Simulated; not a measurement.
# YZnC2N2: a trial structure relaxed, part 2 of 4

Where does this trial cell of YZnC2N2 go when cell and atoms are let free?

DFT PBE, scalar-relativistic, plane waves, PAW. The steps go on from the part before.

## (4) Coarse relaxation

The input, input.yaml:

```yaml
crystal:
  lattice:
    - [4.19293337, 0.0, 0.0]
    - [1.77215268, 3.98711548, 0.0]
    - [0.51269706, 0.64341812, 9.33542775]
  atoms:
    - { symbol: "Y", position: [0.5, 0.5, 0.5] }
    - { symbol: Zn, position: [0.0, 0.0, 0.0] }
    - { symbol: C, position: [0.81904852, 0.18095148, 0.18095148] }
    - { symbol: C, position: [0.18095148, 0.81904852, 0.81904852] }
    - { symbol: "N", position: [0.70860865, 0.29139135, 0.29139135] }
    - { symbol: "N", position: [0.29139135, 0.70860865, 0.70860865] }
basis:
  ecutwfc: 420
kpoints:
  mp_grid: { grid: [4, 4, 2] }
hamiltonian:
  xc: pbe
scf:
  occupations: { method: gaussian, width: 0.1 }
  lower_state_search: "off"
output:
  forces: true
  stress: true
  eigenvalues: true
relax:
  adjacent_minimum: "off"
  f_tol: 0.04
  max_steps: 70
  cell: { stress_tol: 0.4 }
```

Launch:

```console
$ dft run input.yaml --threads 1 --pin off --max-ram 2560MiB --backend cpu --events-out ev --progress --plain --runs-dir out
```

Standard output:

```text
Warning: RAYON_NUM_THREADS=1 ignored (pool sized by the plan → 1); use --threads N
Engine: dft, x86_64-unknown-linux-gnu
Pseudopotentials: kind: paw
Pseudopotential: Y, paw, valence charge 11, recommended cutoff 420 eV (normal), Y.paw
Pseudopotential: Zn, paw, valence charge 12, recommended cutoff 420 eV (normal), Zn.paw
Pseudopotential: C, paw, valence charge 4, recommended cutoff 420 eV (normal), C.paw
Pseudopotential: N, paw, valence charge 5, recommended cutoff 420 eV (normal), N.paw
Functional definition: PBE
  parameter kappa = 0.804
  parameter beta = 0.06672455060314922
  exchange = pbe_x(kappa = kappa, mu = beta*pi^2/3)
  correlation = pbe_c(beta = beta)
Crystal: 6 atoms, lattice volume = 156.067 Å³
Basis set: ecut = 420 eV, 3047 PW (Γ), exchange–correlation on 60×60×128 points (8 copies of the dense FFT grid, shifted against one another)
Bands: 27, of which v1, the nominal top of the filled ones, is band 21 counted from 1 (20 counted from 0)
Symmetry: 2 space group operations
Space group: P-1 (ITA 2), of the structure as read, at distance tolerance 5.4e-5 Å
k-points: 20 of 32
Non-local potential: Y, projectors of the file, l = 0: 3, l = 1: 2, l = 2: 2, l = 3: 1
Non-local potential: Zn, projectors of the file, l = 0: 2, l = 1: 2, l = 2: 3, l = 3: 1
Non-local potential: C, projectors of the file, l = 0: 2, l = 1: 2, l = 2: 1
Non-local potential: N, projectors of the file, l = 0: 2, l = 1: 2, l = 2: 1
PAW form: soft (Blöchl's): semilocal exchange-correlation on the pseudo side does not see the compensation charge
PAW one-centre angular grid: Y, 590 points (default); XC on 64 Gauss nodes
PAW one-centre angular grid: Zn, 590 points (default); XC on 64 Gauss nodes
PAW one-centre angular grid: C, 110 points (default); XC on 64 Gauss nodes
PAW one-centre angular grid: N, 110 points (default); XC on 64 Gauss nodes
Initial density: superposition of atomic densities (neutral atoms: chi_scale 0, normalization atom), corrected by the library's trained network
Initial wavefunctions: pseudopotential atomic-orbital guess
Functional: x = pbe(κ = 0.804, μ = 0.2195149727645171), c = pbe(β = 0.06672455060314922)
SCF iter   1: F=—  HF=-8434.651901 eV  |F-HF|=—  |Δ(HF+E_count)|=         —  Δρ=8.13e-3  dr2=2.97e-1  ethr=1.77e-3  ⟨swp⟩=5.7  Hψ=2480  notcnv=0
preconditioner: auto → LDOS  [metal: Δε(μ)=0.017 eV  Ē_g=8.230 eV  σ=0.100 eV  W_gap=0.10  n_scr=34 (ndim 8)  ℏωp=16.0 eV  f_vac=0.113  D(μ)=7.06/eV (n_scr^D=56)  β→1.0]
SCF iter   2: F=—  HF=-8434.600684 eV  |F-HF|=—  |Δ(HF+E_count)|=   5.12e-2  Δρ=4.17e-3  dr2=8.45e-2  ethr=7.25e-4  ⟨swp⟩=2.0  Hψ=792  notcnv=0  defer=22
SCF iter   3: F=—  HF=-8434.600789 eV  |F-HF|=—  |Δ(HF+E_count)|=   1.06e-4  Δρ=3.39e-3  dr2=3.94e-2  ethr=2.06e-4  ⟨swp⟩=2.0  Hψ=860  notcnv=0  defer=22
SCF iter   4: F=—  HF=-8434.600776 eV  |F-HF|=—  |Δ(HF+E_count)|=   1.36e-5  Δρ=4.31e-3  dr2=1.78e-2  ethr=9.62e-5  ⟨swp⟩=2.1  Hψ=907  notcnv=0  defer=22
SCF iter   5: F=—  HF=-8434.593665 eV  |F-HF|=—  |Δ(HF+E_count)|=   7.11e-3  Δρ=7.67e-4  dr2=2.89e-3  ethr=4.33e-5  ⟨swp⟩=2.0  Hψ=950  notcnv=0  defer=22
SCF iter   6: F=—  HF=-8434.593894 eV  |F-HF|=—  |Δ(HF+E_count)|=   2.29e-4  Δρ=2.52e-4  dr2=5.05e-4  ethr=7.05e-6  ⟨swp⟩=2.1  Hψ=789  notcnv=0  defer=22
SCF iter   7: F=—  HF=-8434.593904 eV  |F-HF|=—  |Δ(HF+E_count)|=   1.05e-5  Δρ=1.04e-4  dr2=5.47e-5  ethr=1.23e-6  ⟨swp⟩=1.8  Hψ=536  notcnv=0  defer=22
SCF iter   8: F=—  HF=-8434.593866 eV  |F-HF|=—  |Δ(HF+E_count)|=   3.79e-5  Δρ=3.75e-5  dr2=4.88e-6  ethr=1.33e-7  ⟨swp⟩=2.1  Hψ=690  notcnv=0  defer=22
SCF iter   9: F=—  HF=-8434.593867 eV  |F-HF|=—  |Δ(HF+E_count)|=   3.90e-7  Δρ=1.75e-5  dr2=9.14e-7  ethr=1.19e-8  ⟨swp⟩=2.0  Hψ=846  notcnv=0  defer=22
SCF iter  10: F=—  HF=-8434.593867 eV  |F-HF|=—  |Δ(HF+E_count)|=   3.13e-8  Δρ=5.31e-6  dr2=1.03e-7  ethr=2.23e-9  ⟨swp⟩=2.4  Hψ=792  notcnv=0  defer=22
SCF iter  11: F=-8434.593867 eV  HF=-8434.593867 eV  |F-HF|=1.49e-9  |Δ(HF+E_count)|=   3.00e-8  Δρ=1.32e-6  dr2=5.70e-9  ethr=2.44e-10  ⟨swp⟩=9.3  Hψ=2099  notcnv=0
SCF 1 converged in 11 iterations: F = -8434.593867 eV  dr2 = 5.70e-9
relax step   1: F+E_penalty+E_count = -8434.59386664 eV  Δ(F+E_penalty+E_count) = +0.000e0 eV  max|allowed force component| = 2.884e0 eV/Å  Δτ_max = 0.0000 Å  P = -0.180 GPa  Ω = 156.067 Å³  (11 SCF iters, dr2 threshold 1.00e-7 eV, accepted)
[... from here on, the SCF cycles and remarks between the steps are left out ...]
relax step   2: F+E_penalty+E_count = -8435.15721053 eV  Δ(F+E_penalty+E_count) = -5.633e-1 eV  max|allowed force component| = 3.389e-1 eV/Å  Δτ_max = 0.0675 Å  P = -2.674 GPa  Ω = 146.306 Å³  energy of the carried Pulay correction = +1.238e-2 eV  (8 SCF iters, dr2 threshold 6.00e-7 eV, accepted)
relax step   3: F+E_penalty+E_count = -8435.46815027 eV  Δ(F+E_penalty+E_count) = -3.109e-1 eV  max|allowed force component| = 5.689e-1 eV/Å  Δτ_max = 0.0288 Å  P = -2.255 GPa  Ω = 136.111 Å³  energy of the carried Pulay correction = +2.620e-2 eV  (9 SCF iters, dr2 threshold 6.00e-7 eV, accepted)
relax step   4: F+E_penalty+E_count = -8435.69056352 eV  Δ(F+E_penalty+E_count) = -2.224e-1 eV  max|allowed force component| = 6.630e-1 eV/Å  Δτ_max = 0.0190 Å  P = -1.464 GPa  Ω = 126.695 Å³  energy of the carried Pulay correction = +3.986e-2 eV  (9 SCF iters, dr2 threshold 6.00e-7 eV, accepted)
relax step   5: F+E_penalty+E_count = -8435.85572610 eV  Δ(F+E_penalty+E_count) = -1.652e-1 eV  max|allowed force component| = 3.375e-1 eV/Å  Δτ_max = 0.1295 Å  P = -1.201 GPa  Ω = 120.071 Å³  energy of the carried Pulay correction = +5.002e-2 eV  (9 SCF iters, dr2 threshold 6.00e-7 eV, accepted)
relax step   6: F+E_penalty+E_count = -8435.98621516 eV  Δ(F+E_penalty+E_count) = -1.305e-1 eV  max|allowed force component| = 2.473e-1 eV/Å  Δτ_max = 0.0953 Å  P = -0.928 GPa  Ω = 113.241 Å³  energy of the carried Pulay correction = +6.103e-2 eV  (9 SCF iters, dr2 threshold 6.00e-7 eV, accepted)
relax step   7: F+E_penalty+E_count = -8436.12190244 eV  Δ(F+E_penalty+E_count) = -1.357e-1 eV  max|allowed force component| = 3.863e-1 eV/Å  Δτ_max = 0.1799 Å  P = -0.506 GPa  Ω = 107.290 Å³  energy of the carried Pulay correction = +7.109e-2 eV  (10 SCF iters, dr2 threshold 6.00e-7 eV, accepted)
relax step   8: F+E_penalty+E_count = -8436.29594306 eV  Δ(F+E_penalty+E_count) = -1.740e-1 eV  max|allowed force component| = 8.055e-1 eV/Å  Δτ_max = 0.1962 Å  P = -2.058 GPa  Ω = 103.486 Å³  energy of the carried Pulay correction = +7.776e-2 eV  (8 SCF iters, dr2 threshold 6.00e-7 eV, accepted)
relax step   9: F+E_penalty+E_count = -8436.43811661 eV  Δ(F+E_penalty+E_count) = -1.422e-1 eV  max|allowed force component| = 2.317e0 eV/Å  Δτ_max = 0.1895 Å  P = +3.777 GPa  Ω = 98.241 Å³  energy of the carried Pulay correction = +8.728e-2 eV  (8 SCF iters, dr2 threshold 6.00e-7 eV, accepted)
relax step  10: F+E_penalty+E_count = -8436.47593219 eV  Δ(F+E_penalty+E_count) = -3.782e-2 eV  max|allowed force component| = 3.993e-1 eV/Å  Δτ_max = 0.1950 Å  P = +2.357 GPa  Ω = 96.403 Å³  energy of the carried Pulay correction = +9.071e-2 eV  (7 SCF iters, dr2 threshold 6.00e-7 eV, accepted)
relax step  11: F+E_penalty+E_count = -8436.59528535 eV  Δ(F+E_penalty+E_count) = -1.194e-1 eV  max|allowed force component| = 4.251e-1 eV/Å  Δτ_max = 0.1928 Å  P = -0.112 GPa  Ω = 99.486 Å³  energy of the carried Pulay correction = +8.498e-2 eV  (9 SCF iters, dr2 threshold 6.00e-7 eV, accepted)
relax step  12: F+E_penalty+E_count = -8436.63253682 eV  Δ(F+E_penalty+E_count) = -3.725e-2 eV  max|allowed force component| = 5.976e-2 eV/Å  Δτ_max = 0.1789 Å  P = +0.245 GPa  Ω = 100.217 Å³  energy of the carried Pulay correction = +8.365e-2 eV  (8 SCF iters, dr2 threshold 6.00e-7 eV, accepted)
relax step  13: F+E_penalty+E_count = -8436.54668183 eV  Δ(F+E_penalty+E_count) = +8.585e-2 eV  max|allowed force component| = 1.709e0 eV/Å  Δτ_max = 0.1954 Å  P = +2.951 GPa  Ω = 98.612 Å³  energy of the carried Pulay correction = +8.659e-2 eV  (9 SCF iters, dr2 threshold 6.00e-7 eV, rejected (line search))
relax step  14: F+E_penalty+E_count = -8436.64243270 eV  Δ(F+E_penalty+E_count) = -9.896e-3 eV  max|allowed force component| = 5.505e-2 eV/Å  Δτ_max = 0.0977 Å  P = +0.145 GPa  Ω = 100.899 Å³  energy of the carried Pulay correction = +8.241e-2 eV  (10 SCF iters, accepted)
relax step  15: F+E_penalty+E_count = -8436.64485218 eV  Δ(F+E_penalty+E_count) = -2.419e-3 eV  max|allowed force component| = 1.029e-1 eV/Å  Δτ_max = 0.0975 Å  P = -0.244 GPa  Ω = 101.718 Å³  energy of the carried Pulay correction = +8.093e-2 eV  (8 SCF iters, dr2 threshold 1.89e-7 eV, accepted)
relax step  16: F+E_penalty+E_count = -8436.64633449 eV  Δ(F+E_penalty+E_count) = -1.482e-3 eV  max|allowed force component| = 1.004e-1 eV/Å  Δτ_max = 0.0123 Å  P = +0.013 GPa  Ω = 101.997 Å³  energy of the carried Pulay correction = +8.042e-2 eV  (6 SCF iters, dr2 threshold 6.00e-7 eV, accepted)
relax step  17: F+E_penalty+E_count = -8436.64759789 eV  Δ(F+E_penalty+E_count) = -1.263e-3 eV  max|allowed force component| = 2.218e-2 eV/Å  Δτ_max = 0.0095 Å  P = +0.017 GPa  Ω = 101.966 Å³  energy of the carried Pulay correction = +8.048e-2 eV  (6 SCF iters, dr2 threshold 6.00e-7 eV, accepted)
relax step  18: F+E_penalty+E_count = -8436.64655814 eV  Δ(F+E_penalty+E_count) = +1.040e-3 eV  max|allowed force component| = 1.300e-1 eV/Å  Δτ_max = 0.0461 Å  P = +0.005 GPa  Ω = 102.859 Å³  energy of the carried Pulay correction = +7.888e-2 eV  (9 SCF iters, accepted)
relax step  19: F+E_penalty+E_count = -8436.64837218 eV  Δ(F+E_penalty+E_count) = -1.814e-3 eV  max|allowed force component| = 9.535e-2 eV/Å  Δτ_max = 0.0224 Å  P = -0.075 GPa  Ω = 102.265 Å³  energy of the carried Pulay correction = +7.994e-2 eV  (5 SCF iters, dr2 threshold 6.00e-7 eV, accepted)
relax step  20: F+E_penalty+E_count = -8436.64837700 eV  Δ(F+E_penalty+E_count) = -4.824e-6 eV  max|allowed force component| = 3.462e-3 eV/Å  Δτ_max = 0.0052 Å  P = +0.007 GPa  Ω = 102.367 Å³  energy of the carried Pulay correction = +7.976e-2 eV  (5 SCF iters, dr2 threshold 5.68e-7 eV, accepted)
relax step  21: F+E_penalty+E_count = -8436.63299783 eV  Δ(F+E_penalty+E_count) = +1.538e-2 eV  max|allowed force component| = 6.366e-3 eV/Å  Δτ_max = 0.0000 Å  P = -0.219 GPa  Ω = 102.367 Å³  stress off target by 2.64e-1 GPa  SCF on the basis re-selected at this cell (its energy is not comparable with the rows above)  (7 SCF iters)
basis re-selected at this cell: Δ(F+E_penalty+E_count) = +1.538e-2 eV, ΔP = -0.225 GPa vs the last step (what re-selecting the basis moved, of the pressure what is left beyond the Pulay correction that the steps carried, after the strain that the cell walked since its last selection, with what the two solves' SCF thresholds leave and, on support functions, any second-order correction that the steps lacked; it is no measure of the basis error at this ecutwfc). The dense FFT grid was sized anew with the basis: this SCF ran on 25×25×64 points, the steps before it on 30×30×64, so part of this shift can come from that change (see relax.cell in the input reference). This SCF's stress stands 2.64e-1 GPa from its target on what of the cell is left free (relax.cell.stress_tol is 4.00e-1 GPa) and its largest allowed force component is 6.37e-3 eV/Å (relax.f_tol is 4.00e-2 eV/Å): within both
SCF converged after 7 iterations
Free energy (F): -8436.632998 eV
Harris-Foulkes:  -8436.632998 eV  (|F-HF|=8.89e-10)
Internal energy: -8436.624456 eV  (E = F + TS)
E sigma→0 (E₀):  -8436.628727 eV
Entropy (-TS):   -0.008542 eV (-1.424 meV/atom)
Fermi energy:    6.830313 eV
--- Per-component energies (eV) ---
  E_band       = -224.062948
  E_kinetic    = 865.324199
  E_local      = -3530.384406  (includes V_loc(G=0)·N_el)
  E_nonlocal   = 808.311467
  E_hartree    = 1320.425111
  E_xc         = -521.620530
  E_vxc        = -515.412877  (∫ρ·V_xc dr)
  E_paw        = -5101.038798  (= ΣΔE_a)
  E_vpaw       = -492.751524  (= ΣTr[D̂ρ^β])
  E_aug_tail   = -0.000141  (compensation charges beyond the density's cutoff)
  E_ewald      = -2277.641358
  E_smearing   = -0.008542  (= −TS)
  E_closure    = 0.000000  (closes the sum)
  Σ components = -8436.632998   (vs F -8436.632998, Δ=0.00e0)
--- Forces (eV/Å), atoms counted from 1 ---
  atom   1  Y      0.00000000     0.00000000     0.00000000
  atom   2  Zn     0.00000000     0.00000000     0.00000000
  atom   3  C      0.00290938     0.00060238    -0.00636593
  atom   4  C     -0.00290938    -0.00060238     0.00636593
  atom   5  N     -0.00251055     0.00001714     0.00565927
  atom   6  N      0.00251055    -0.00001714    -0.00565927
  max |Σ_I F_I| component: 0.00e0 eV/Å
--- Stress (GPa, compression-positive) ---
       -0.247216       0.009538      -0.020458
        0.009538      -0.257868      -0.018175
       -0.020458      -0.018175      -0.150486
  P = ⅓ Tr σ = -0.2185 GPa (-2.185 kbar)
--- Band table (eV; the first three rows and the last of 20) ---
  k-point 0: bands = ["-36.3646", "-16.7295", "-16.1397", "-16.0244", "-12.9062", "-12.6263", "-4.4209", "-2.2778", "-2.0941", "-1.7121", "-1.6838", "-1.5774", "-1.5060", "-0.6780", "0.4649", "1.2345", "1.5684", "1.6197", "1.7432", "5.5537", "7.6263", "8.2293", "8.4273", "8.9524", "9.0499", "9.2213", "9.2932"]
[... 3 lines left out ...]
--- Relaxed structure (20 steps of the walk, 19 accepted, 1 SCFs on fresh bases) ---
  F+E_penalty+E_count = -8436.63299783 eV   max|allowed force component| = 6.366e-3 eV/Å   (the final SCF, on the basis selected at the relaxed cell)
  cell:  # Å, volume = 102.3671 Å³
    - [3.595586019241512, 0.28570209311749634, -0.08761194371782192]
    - [1.7913603617093843, 3.1293944844115824, -0.12543851399894476]
    - [0.28843227577001973, 0.3134511899661746, 9.516213873338705]
  atoms:
    - { symbol: Y, position: [0.49999999999999994, 0.5000000000000001, 0.5000000000000001] }
    - { symbol: Zn, position: [0.0, 0.0, 0.0] }
    - { symbol: C, position: [0.9995203212269965, -0.00014904732536939053, 0.19430453465358596] }
    - { symbol: C, position: [0.00047967877300302345, 1.0001490473253696, 0.8056954653464138] }
    - { symbol: N, position: [0.9989485362500397, -0.000831645167643856, 0.3202539792566718] }
    - { symbol: N, position: [0.0010514637499601347, 1.0008316451676444, 0.6797460207433281] }
```

It took 1.8 min on 1 thread of AMD EPYC 7R13 (Zen 3), shared host; peak memory 0.49 GiB.

The steps of the relaxation:

| step | energy from step 1 (eV/cell) | largest force component (eV/Å) | pressure (GPa) | volume (Å³) |
| --- | --- | --- | --- | --- |
| 1 | 0.0000 | 2.8839 | -0.18 | 156.07 |
| 2 | -0.5633 | 0.3389 | -2.67 | 146.31 |
| 3 | -0.8743 | 0.5689 | -2.25 | 136.11 |
| 4 | -1.0967 | 0.6630 | -1.46 | 126.70 |
| 5 | -1.2619 | 0.3375 | -1.20 | 120.07 |
| 6 | -1.3923 | 0.2473 | -0.93 | 113.24 |
| 7 | -1.5280 | 0.3863 | -0.51 | 107.29 |
| 8 | -1.7021 | 0.8055 | -2.06 | 103.49 |
| 9 | -1.8443 | 2.3168 | 3.78 | 98.24 |
| 10 | -1.8821 | 0.3993 | 2.36 | 96.40 |
| 11 | -2.0014 | 0.4251 | -0.11 | 99.49 |
| 12 | -2.0387 | 0.0598 | 0.24 | 100.22 |
| 13 | -1.9528 | 1.7086 | 2.95 | 98.61 |
| 14 | -2.0486 | 0.0550 | 0.14 | 100.90 |
| 15 | -2.0510 | 0.1029 | -0.24 | 101.72 |
| 16 | -2.0525 | 0.1004 | 0.01 | 102.00 |
| 17 | -2.0537 | 0.0222 | 0.02 | 101.97 |
| 18 | -2.0527 | 0.1300 | 0.01 | 102.86 |
| 19 | -2.0545 | 0.0954 | -0.08 | 102.26 |
| 20 | -2.0545 | 0.0035 | 0.01 | 102.37 |
| 21 | -2.0391 | 0.0064 | -0.22 | 102.37 |

Step 1 is the start. Step 21 repeats the geometry before it on a plane-wave basis chosen anew for that cell, so its energy need not be comparable with the rows above. Step 13 was tried and not accepted.

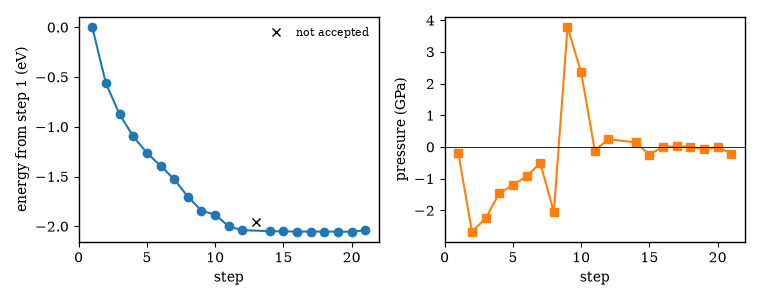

Energy and pressure along the relaxation.

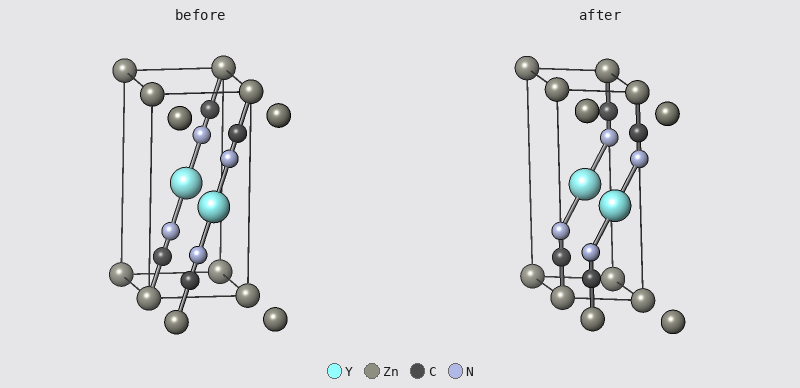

Before and after, at one scale.

|  | before | after | change |
| --- | --- | --- | --- |
| a (Å) | 4.193 | 3.608 | -14.0 % |
| b (Å) | 4.363 | 3.608 | -17.3 % |
| c (Å) | 9.372 | 9.526 | +1.6 % |
| α (°) | 85.13 | 89.49 | +5.1 % |
| β (°) | 86.86 | 89.51 | +3.0 % |
| γ (°) | 66.04 | 55.65 | -15.7 % |
| volume (Å³/atom) | 26.01 | 17.06 | -34.4 % |
| shortest distance (Å) | 1.170 | 1.200 | +2.5 % |
| space group (0.01 Å) | P-1 | C2/m | changed |

Forces and stress were held to the start's 2 operations: a distortion of lower symmetry was not tested.

[end of part 2 of 4]
